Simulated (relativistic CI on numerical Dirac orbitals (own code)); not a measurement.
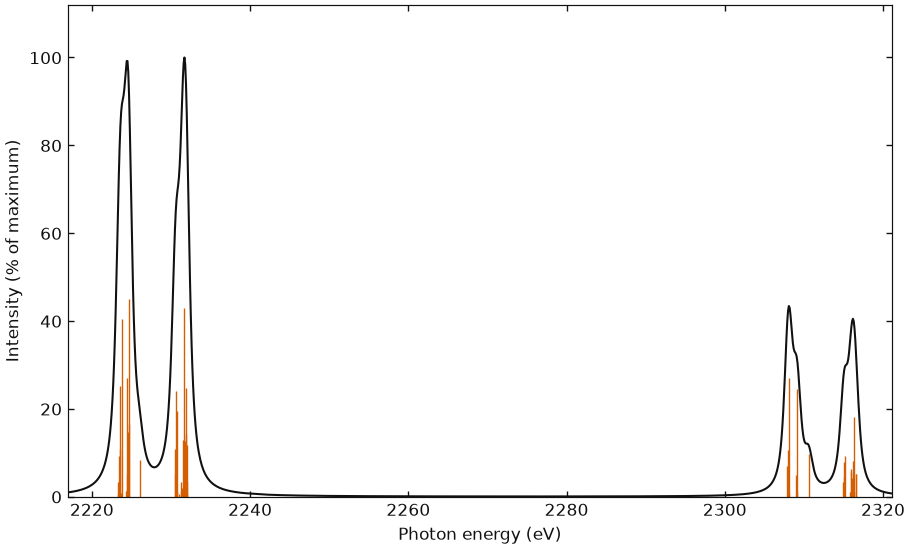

Computed core-level spectrum (absorption) of an ion of charge +3 in a field of Oh symmetry with 10Dq = 58,600 cm⁻¹. Sticks are the strongest transitions, on a scale of their own. Multiplet model: relativistic Dirac–Coulomb–Breit theory, one configuration a step, Slater integrals scaled by 0.8, 300 K, Voigt broadening (Lorentzian 0.96 eV, Gaussian 0.5 eV full widths), computed with a radial Dirac CI code.

Question: Which element and which edge or line is it?

Answer: L₂,₃ X-ray absorption of Zr³⁺ (zirconium, Z = 40), initial configuration [Kr] 4d. The main maxima lie at 2224.5 eV (99), 2231.7 eV (100), 2308.1 eV (43) and 2316.2 eV (41), heights in % of the largest; the centroid is at 2253.3 eV. The lower edge holds 0.70 of the intensity (branching ratio, edges parted at 2274 eV), and the core spin-orbit splitting of the orbitals is 87.6 eV. The ground state has S = 0.50.

Caveat: free-ion energies, so absolute edge positions are off by a few eV from solids.
